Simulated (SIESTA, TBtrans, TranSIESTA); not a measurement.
# Transport through In chain with one C atom in line

Aim: how much does the transmission of In chain with one C atom in line hang on the level of theory, and what does each level cost? The current runs along the third cell vector; the first and last atoms are layers of the leads.

Method: PBE, numerical atomic orbitals (DZP), PseudoDojo norm-conserving files converted to PSML; other levels are named step by step, in the first sound run; inputs show where later runs differ, in SIESTA 5.4.2, TranSIESTA 5.4.2 and TBtrans 5.4.2.

## (1) The starting structure

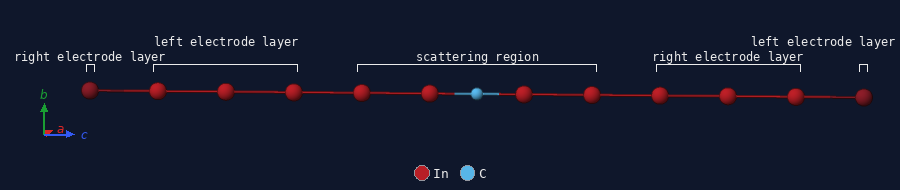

The cell as given, from the side, with the c axis across the page (indium red, carbon blue). Some periodic images of atoms are drawn too.

The cell holds 11 atoms: 10 In and 1 C. Its edges and angles: a = 9.000 Å, b = 9.000 Å, c = 30.641 Å, α = 90.0°, β = 90.0°, γ = 90.0°. Regions: left electrode layer, 3 atoms (3 In); scattering region, 5 atoms (4 In and 1 C); right electrode layer, 3 atoms (3 In). Vacuum lies along a and b. The structure's axis is c.

Structure file:

```xyz
11
Lattice="9.0000 0.0000 0.0000 0.0000 9.0000 0.0000 0.0000 0.0000 30.6414" Properties=species:S:1:pos:R:3
In    4.5000    4.5000    1.4750
In    4.5000    4.5000    4.4250
In    4.5000    4.5000    7.3750
In    4.5000    4.5000   10.3250
In    4.5000    4.5000   13.2750
C     4.5000    4.5000   15.3207
In    4.5000    4.5000   17.3664
In    4.5000    4.5000   20.3164
In    4.5000    4.5000   23.2664
In    4.5000    4.5000   26.2164
In    4.5000    4.5000   29.1664
```

## (2) Bulk run of the lead

The half-infinite leads enter through self-energies, which come from the Hamiltonian of one bulk principal layer. This run also gives the lead's Fermi level, to which the junction is matched.

The input, ELEC.fdf:

```
SystemLabel ELEC
NumberOfAtoms 3
NumberOfSpecies 2
%block ChemicalSpeciesLabel
  1 49 In
  2 6 C
%endblock ChemicalSpeciesLabel
LatticeConstant 1.0 Ang
%block LatticeVectors
  9.000000 0.000000 0.000000
  0.000000 9.000000 0.000000
  0.000000 0.000000 8.850000
%endblock LatticeVectors
AtomicCoordinatesFormat Ang
%block AtomicCoordinatesAndAtomicSpecies
  4.500000 4.500000 1.475000 1
  4.500000 4.500000 4.425000 1
  4.500000 4.500000 7.375000 1
%endblock AtomicCoordinatesAndAtomicSpecies
XC.Functional GGA
XC.Authors PBE
PAO.BasisSize DZP
PAO.EnergyShift 0.01 Ry
PAO.SplitNorm 0.15
Mesh.Cutoff 250 Ry
ElectronicTemperature 300 K
Spin non-polarized
MaxSCFIterations 200
SCF.MustConverge true
SCF.DM.Tolerance 0.0001
SCF.H.Tolerance 0.001 eV
SCF.Mixer.Method Pulay
SCF.Mixer.Weight 0.1
SCF.Mixer.History 10
WriteMullikenPop 1
%block kgrid.MonkhorstPack
  1 0 0 0.0
  0 1 0 0.0
  0 0 34 0.0
%endblock kgrid.MonkhorstPack
Diag.ParallelOverK true
TS.HS.Save true
```

On the command line:

```console
$ OMP_NUM_THREADS=1 mpirun -n 2 siesta ELEC.fdf > dzp.lead.out
```

The program printed:

```text
[set-up: chosen lines alone; mixer, timer, moment and ruler lines and repeats of a warning are left out throughout]
                           *  WELCOME TO SIESTA  *
reinit: Reading from file ELEC.fdf
reinit: System Label: ELEC
Semicore shell(s) with 10 electrons included in the valence for In
%block PAO.Basis                 # Define Basis set
# WARNING: This information might be incomplete!
In                    4                    # Species label, number of l-shells
 n=5   0   2                         # n, l, Nzeta
   6.130      4.466
   1.000      1.000
 n=5   1   2                         # n, l, Nzeta
   8.345      6.217
   1.000      1.000
 n=4   2   1                         # n, l, Nzeta
   3.597
   1.000
 n=5   2   1                         # n, l, Nzeta
   8.345
   1.000
C                     2                    # Species label, number of l-shells
 n=2   0   2                         # n, l, Nzeta
   4.484      3.048
   1.000      1.000
 n=2   1   2 P   1                   # n, l, Nzeta, Polarization, NzetaPol
   5.436      3.692
   1.000      1.000
%endblock PAO.Basis
siesta: System type = chain
initatomlists: Number of atoms, orbitals, and projectors:      3    54    54
redata: Spin configuration                          = none
redata: Mesh Cutoff                                 =   250.0000 Ry
redata: Max. number of SCF Iter                     =      200
Total number of electrons:    39.000000
siesta: k-grid: Number of k-points = 18
Attempting to read DM from file... Failed...
InitMesh: MESH = 90 x 90 x 90 = 729000
InitMesh: Mesh cutoff (required, used) =   250.000   276.377 Ry
[...]
iscf     Eharris(eV)        E_KS(eV)     FreeEng(eV)     dDmax    Ef(eV) dHmax(eV)
   scf:    1    -5420.057316    -5417.479742    -5417.495889  1.005321 -2.890568  2.752802
   scf:    2    -5417.592046    -5417.536656    -5417.553728  0.013299 -2.950354  2.347278
   scf:    3    -5417.794392    -5417.682899    -5417.699506  0.066799 -3.266799  0.216751
   scf:    4    -5417.681399    -5417.682838    -5417.699871  0.013724 -3.313941  0.290485
   scf:    5    -5417.687239    -5417.685284    -5417.701737  0.008960 -3.247076  0.004113
   scf:    6    -5417.685169    -5417.685230    -5417.701706  0.001023 -3.253702  0.038081
   scf:    7    -5417.685343    -5417.685291    -5417.701737  0.001127 -3.246104  0.000205
   scf:    8    -5417.685290    -5417.685290    -5417.701737  0.000012 -3.246141  0.000552
SCF Convergence by DM+H criterion
max |DM_out - DM_in|         :     0.0000121454
max |H_out - H_in|      (eV) :     0.0005522032
SCF cycle converged after 8 iterations
[...]
siesta: E_KS(eV) =            -5417.6853
[...]
Max    0.000000    constrained
[...]
siesta: Final energy (eV):
siesta:  Band Struct. =    -589.608683
siesta:       Kinetic =    3422.247604
siesta:       Hartree =    3425.151926
siesta:         Edftu =       0.000000
siesta:       Eso     =       0.000000
siesta:    Ext. field =       0.000000
siesta:         Exch. =   -1536.921609
siesta:         Corr. =     -95.697169
siesta:     Bulk bias =       0.000000
siesta:   Exch.-corr. =   -1632.618778
siesta:  Ion-electron =   -9922.664738
siesta:       Ion-ion =    -709.801305
siesta:       Ekinion =       0.000000
siesta: D3 dispersion =       0.000000
siesta:         Total =   -5417.685290
siesta:         Fermi =      -3.246141
[...]
WARNING: BASIS_ENTHALPY and BASIS_HARRIS_ENTHALPY files are deprecated. They will be removed in future releases.
[...]
Mulliken Atomic Populations:
Atom #   charge [q] valence [e]  Species
     1     0.000000   13.000000  In
     2     0.000000   13.000000  In
     3    -0.000000   13.000000  In
--------------------
 Total     0.000000
[...]
Job completed
Job completed
```

Elapsed: 6.3 s, on 2 MPI ranks of Arm Neoverse V2, shared host; peak memory 0.47 GiB.

This step gave:

```
free energy                                    : -5417.7017 eV
Fermi energy                                   : -3.246 eV
orbitals                                       : 54
largest coupling past the next principal layer : 0 eV
```

SIESTA lists orbital radii in bohr. The longest on the lead's atoms, 8.35 bohr, is 4.42 Å, so two such orbitals overlap up to 8.83 Å; the nearest atoms of layers two apart are 11.80 Å apart. The projectors of the pseudopotentials let the Hamiltonian reach a little farther than the overlap.

A principal layer may touch only the next one. The stored Hamiltonian has no element past the next layer.

## (3) Self-consistent junction, 0 V, case PBE, DZP

This step: PBE, numerical atomic orbitals (DZP), PseudoDojo norm-conserving files converted to PSML; open system by non-equilibrium Green functions (TranSIESTA 5.4.2).

The scattering region is made self-consistent with the leads attached; the density comes from a contour in the complex plane, and the charge is free to flow in or out.

The input, DEV.fdf:

```
SystemLabel DEV
NumberOfAtoms 11
NumberOfSpecies 2
%block ChemicalSpeciesLabel
  1 49 In
  2 6 C
%endblock ChemicalSpeciesLabel
LatticeConstant 1.0 Ang
%block LatticeVectors
  9.000000 0.000000 0.000000
  0.000000 9.000000 0.000000
  0.000000 0.000000 30.641400
%endblock LatticeVectors
AtomicCoordinatesFormat Ang
%block AtomicCoordinatesAndAtomicSpecies
  4.500000 4.500000 1.475000 1
  4.500000 4.500000 4.425000 1
  4.500000 4.500000 7.375000 1
  4.500000 4.500000 10.325000 1
  4.500000 4.500000 13.275000 1
  4.500000 4.500000 15.320700 2
  4.500000 4.500000 17.366400 1
  4.500000 4.500000 20.316400 1
  4.500000 4.500000 23.266400 1
  4.500000 4.500000 26.216400 1
  4.500000 4.500000 29.166400 1
%endblock AtomicCoordinatesAndAtomicSpecies
XC.Functional GGA
XC.Authors PBE
PAO.BasisSize DZP
PAO.EnergyShift 0.01 Ry
PAO.SplitNorm 0.15
Mesh.Cutoff 250 Ry
ElectronicTemperature 300 K
Spin non-polarized
MaxSCFIterations 200
SCF.MustConverge true
SCF.DM.Tolerance 0.002
SCF.H.Tolerance 0.03 eV
TS.SCF.DM.Tolerance 0.0001
TS.SCF.H.Tolerance 2.205e-04 Ry
SCF.Mixer.Method Pulay
SCF.Mixer.Weight 0.1
SCF.Mixer.History 10
WriteMullikenPop 1
%block kgrid.MonkhorstPack
  1 0 0 0.0
  0 1 0 0.0
  0 0 5 0.0
%endblock kgrid.MonkhorstPack
%block TS.Elecs
  Left
  Right
%endblock TS.Elecs
%block TS.Elec.Left
  HS ELEC.TSHS
  chemical-potential Left
  semi-inf-direction -A3
  electrode-position 1
  bulk true
  Eta 0.0001 eV
  Out-of-core true
  tbt.Out-of-core false
%endblock TS.Elec.Left
%block TS.Elec.Right
  HS ELEC.TSHS
  chemical-potential Right
  semi-inf-direction +A3
  electrode-position end -1
  bulk true
  Eta 0.0001 eV
  Out-of-core true
  tbt.Out-of-core false
%endblock TS.Elec.Right
%block TS.ChemPots
  Left
  Right
%endblock TS.ChemPots
%block TS.ChemPot.Left
  mu V/2
  contour.eq
    begin
      C-Left
      T-Left
    end
%endblock TS.ChemPot.Left
%block TS.Contour.C-Left
  part circle
  from -40.0 eV + V/2 to -10 kT + V/2
  points 25
  method g-legendre
%endblock TS.Contour.C-Left
%block TS.Contour.T-Left
  part tail
  from prev to inf
  points 10
  method g-fermi
%endblock TS.Contour.T-Left
%block TS.ChemPot.Right
  mu -V/2
  contour.eq
    begin
      C-Right
      T-Right
    end
%endblock TS.ChemPot.Right
%block TS.Contour.C-Right
  part circle
  from -40.0 eV - V/2 to -10 kT - V/2
  points 25
  method g-legendre
%endblock TS.Contour.C-Right
%block TS.Contour.T-Right
  part tail
  from prev to inf
  points 10
  method g-fermi
%endblock TS.Contour.T-Right
TS.Elecs.Neglect.Principal true
TS.Contours.Eq.Pole 2.5 eV
%block TS.Contours.nEq
  neq
%endblock TS.Contours.nEq
%block TS.Contour.nEq.neq
  part line
  from -|V|/2 - 5 kT to |V|/2 + 5 kT
  delta 0.02 eV
  method mid-rule
%endblock TS.Contour.nEq.neq
SaveElectrostaticPotential true
DM.UseSaveDM true
SolutionMethod transiesta
TS.Voltage 0 eV
TS.SCF.dQ.Converge false
TS.Contours.nEq.Eta 0.005 eV
```

On the command line:

```console
$ OMP_NUM_THREADS=1 mpirun -n 2 siesta DEV.fdf > dzp.scf0.out
```

The program printed:

```text
[set-up: chosen lines alone; mixer, timer, moment and ruler lines and repeats of a warning are left out throughout]
                           *  WELCOME TO SIESTA  *
reinit: Reading from file DEV.fdf
reinit: System Label: DEV
Semicore shell(s) with 10 electrons included in the valence for In
# WARNING: This information might be incomplete!
siesta: System type = chain
initatomlists: Number of atoms, orbitals, and projectors:     11   193   188
redata: Spin configuration                          = none
redata: Mesh Cutoff                                 =   250.0000 Ry
redata: Max. number of SCF Iter                     =      200
Total number of electrons:   134.000000
siesta: k-grid: Number of k-points = 3
ts: Voltage                                         =    0.0000 Volts
ts: Electronic temperature                          =  300.000000 K
ts: Solution method                                 =    BTD
ts:           >> Electrodes <<
ts: >> Left
ts:   Semi-infinite direction for electrode         = negative wrt. E3
ts:   Chemical shift                                =    0.000000 eV
ts:   Electronic temperature                        =  300.000000 K
ts:   Bulk H, S in electrode region                 =    T
ts: >> Right
ts:   Semi-infinite direction for electrode         = positive wrt. E3
ts:   Chemical shift                                =    0.000000 eV
ts:   Electronic temperature                        =  300.000000 K
ts:   Bulk H, S in electrode region                 =    T
ts:            >> Residual contour <<
ts:    Number of poles                              =   16
ts:          >> Equilibrium contour <<
 Left principal cell is perfect!
 Right principal cell is perfect!
Attempting to read DM, EDM from TSDE file... Failed...
Attempting to read DM from file... Failed...
transiesta: Initialization run using siesta
InitMesh: MESH = 90 x 90 x 300 = 2430000
InitMesh: Mesh cutoff (required, used) =   250.000   264.928 Ry
[...]
iscf     Eharris(eV)        E_KS(eV)     FreeEng(eV)     dDmax    Ef(eV) dHmax(eV)
   scf:    1   -18169.897298   -18200.171157   -18200.233463  1.058085 -2.905544 26.869273
   scf:    2   -18224.269546   -18215.479498   -18215.558777  0.204871 -2.980330  8.345228
   scf:    3   -18215.819277   -18218.029171   -18218.099662  0.233700 -3.079363  2.554065
   scf:    4   -18216.274836   -18218.149481   -18218.222599  0.082568 -3.009535  5.718986
   scf:    5   -18217.952817   -18218.201994   -18218.275637  0.043059 -3.056196  4.347907
   scf:    6   -18158.152502   -18199.564980   -18199.623109  0.388934 -3.190516 28.959571
   scf:    7   -18217.683065   -18218.786110   -18218.852949  0.296677 -3.355641  2.680151
   scf:    8   -18218.759780   -18218.842387   -18218.907921  0.034249 -3.356689  3.190565
   scf:    9   -18217.794304   -18218.418613   -18218.485055  0.046725 -3.379696  5.873586
   scf:   10   -18219.200501   -18218.972562   -18219.036488  0.040107 -3.349125  1.446139
   scf:   11   -18218.978221   -18218.975415   -18219.039576  0.000662 -3.348582  1.442372
   scf:   12   -18219.002943   -18218.990544   -18219.054001  0.004529 -3.347546  1.049126
   scf:   13   -18219.111084   -18219.060887   -18219.125451  0.012886 -3.345672  0.537033
   scf:   14   -18219.096982   -18219.086271   -18219.153468  0.006654 -3.347377  0.548682
   scf:   15   -18219.097076   -18219.094290   -18219.162968  0.004299 -3.344312  0.230554
   scf:   16   -18219.094822   -18219.095128   -18219.164112  0.001682 -3.342432  0.008384
SCF Convergence by DM+H criterion
max |DM_out - DM_in|         :     0.0016819776
max |H_out - H_in|      (eV) :     0.0083844227
SCF cycle converged after 16 iterations
[...]
*  WELCOME TO TRANSIESTA  *
[...]
transiesta: Charge distribution, target =    134.00000
Total charge                  [Q]  :    134.00000
Device                        [D]  :     55.19457
Left                          [E1] :    38.20453
Left                 / device [C1] :     0.77932
Right                         [E2] :    38.20453
Right                / device [C2] :     0.77931
Other                         [O]  :      0.83774
Excess charge                [dQ]  :  2.84217E-14
ts-q:         D        E1        C1        E2        C2         dQ
ts-q:    55.228    38.205     0.800    38.205     0.800  0.739E-01
[...]
iscf     Eharris(eV)        E_KS(eV)     FreeEng(eV)     dDmax    Ef(eV) dHmax(eV)
ts-scf:    1   -22645.479045   -22644.326719   -22644.326719  0.048783 -3.342432  0.533731
ts-q:    55.208    38.205     0.773    38.205     0.773  0.846E-03
ts-scf:    2   -22642.952488   -22643.646344   -22643.646344  0.030718 -3.342432  0.221984
ts-q:    55.262    38.205     0.776    38.205     0.776  0.598E-01
ts-scf:    3   -22643.929624   -22643.793741   -22643.793741  0.007934 -3.342432  0.220681
ts-q:    55.231    38.205     0.765    38.205     0.765  0.715E-02
ts-scf:    4   -22643.138359   -22643.466348   -22643.466348  0.010170 -3.342432  0.058451
ts-q:    55.234    38.205     0.763    38.205     0.763  0.729E-02
ts-scf:    5   -22643.393468   -22643.429973   -22643.429973  0.002488 -3.342432  0.020696
ts-q:    55.233    38.205     0.764    38.205     0.764  0.842E-02
ts-scf:    6   -22643.428889   -22643.429476   -22643.429476  0.001581 -3.342432  0.008403
ts-q:    55.233    38.205     0.764    38.205     0.764  0.795E-02
ts-scf:    7   -22643.419883   -22643.424671   -22643.424671  0.000291 -3.342432  0.007142
ts-q:    55.231    38.205     0.763    38.205     0.763  0.356E-02
ts-scf:    8   -22643.339923   -22643.382235   -22643.382235  0.001245 -3.342432  0.026206
ts-q:    55.232    38.205     0.764    38.205     0.764  0.746E-02
ts-scf:    9   -22643.450389   -22643.416411   -22643.416411  0.001468 -3.342432  0.005184
ts-q:    55.232    38.205     0.764    38.205     0.764  0.791E-02
ts-scf:   10   -22643.423157   -22643.419794   -22643.419794  0.000179 -3.342432  0.002055
ts-q:    55.232    38.205     0.764    38.205     0.764  0.734E-02
ts-scf:   11   -22643.411407   -22643.415588   -22643.415588  0.000178 -3.342432  0.004626
ts-q:    55.232    38.205     0.765    38.205     0.765  0.826E-02
ts-scf:   12   -22643.430604   -22643.423117   -22643.423117  0.000320 -3.342432  0.000132
ts-q:    55.232    38.205     0.765    38.205     0.765  0.824E-02
ts-scf:   13   -22643.422746   -22643.422931   -22643.422931  0.000008 -3.342432  0.000023
SCF Convergence by DM+H criterion
max |DM_out - DM_in|         :     0.0000084584
max |H_out - H_in|      (eV) :     0.0000225469
     Q(TS) - Q(dev)          :     0.0082408880
SCF cycle converged after 13 iterations
[...]
siesta: E_KS(eV) =           -18219.3855
[...]
Max    0.368081    constrained
[...]
Max    0.368081    constrained
[...]
transiesta: Charge distribution, target =    134.00000
Total charge                  [Q]  :    134.00824
Device                        [D]  :     55.23236
Left                          [E1] :    38.20453
Left                 / device [C1] :     0.76454
Right                         [E2] :    38.20453
Right                / device [C2] :     0.76454
Other                         [O]  :      0.83774
Excess charge                [dQ]  :  8.24089E-03
[...]
siesta: Final energy (eV):
siesta:  Band Struct. =   -2005.668693
siesta:       Kinetic =   11502.890418
siesta:       Hartree =   11664.160376
siesta:         Edftu =       0.000000
siesta:       Eso     =       0.000000
siesta:    Ext. field =       0.000000
siesta:         Exch. =   -5172.740463
siesta:         Corr. =    -323.648578
siesta:     Bulk bias =       0.000000
siesta:   Exch.-corr. =   -5496.389041
siesta:  Ion-electron =  -33646.408686
siesta:       Ion-ion =   -2243.638519
siesta:       Ekinion =       0.000000
siesta: D3 dispersion =       0.000000
siesta:         Total =  -18219.385453
ts:         E-dN  =       0.000000
ts:     Band Stru =    -829.306887
ts:       Kinetic =    4660.462228
ts:      Ion-elec =  -31228.017975
ts:         Total =  -22643.422931
siesta:         Fermi =      -3.342432
siesta: Atomic forces (eV/Ang):
siesta:      1    0.000000    0.000000   -0.016841
siesta:      2    0.000000   -0.000000   -0.092706
siesta:      3    0.000000    0.000000    0.016115
siesta:      4    0.000000    0.000000    0.194644
siesta:      5   -0.000000   -0.000000    0.368079
siesta:      6    0.000000    0.000000    0.000000
siesta:      7    0.000000    0.000000   -0.368081
siesta:      8    0.000000    0.000000   -0.194640
siesta:      9    0.000000    0.000000   -0.016112
siesta:     10    0.000000    0.000000    0.092708
siesta:     11    0.000000    0.000000    0.016834
siesta: ----------------------------------------
siesta:    Tot    0.000000    0.000000   -0.000000
[...]
WARNING: BASIS_ENTHALPY and BASIS_HARRIS_ENTHALPY files are deprecated. They will be removed in future releases.
[...]
Mulliken Atomic Populations:
Atom #   charge [q] valence [e]  Species
     1     0.000120   12.999880  In
     2    -0.003315   13.003315  In
     3    -0.002478   13.002478  In
     4     0.006964   12.993036  In
     5     0.136611   12.863389  In
     6    -0.284046    4.284046  C
     7     0.136610   12.863390  In
     8     0.006963   12.993037  In
     9    -0.002477   13.002477  In
    10    -0.003313   13.003313  In
    11     0.000121   12.999879  In
--------------------
 Total    -0.008241
[...]
dhscf: Vacuum level (max, mean) =    0.773942    0.096198 eV
[...]
Job completed
Job completed
```

Run time: 47 s. Hardware: 2 MPI ranks; peak memory 0.81 GiB.

This step gave:

```yaml
orbitals: 193
excess_charge_of_the_open_region: 0.00824 e
```

The open region is not held to a fixed charge; it ends 0.0082 electron over neutrality, which is small.

(Continued in part 2 of 3.)

[Logs are printed without paths, hosts, clocks, repeated set-up lines and the standing remarks that a program may print on its own settings, such as how far it seeks lower states.]

[Hosts, paths, dates, database ids (printed as entryN), source tags and the programs' standing remarks are cut or masked in the printed files.]

[The hand estimate by Mott's formula is printed only where it lies within 25 % of the full integral.]
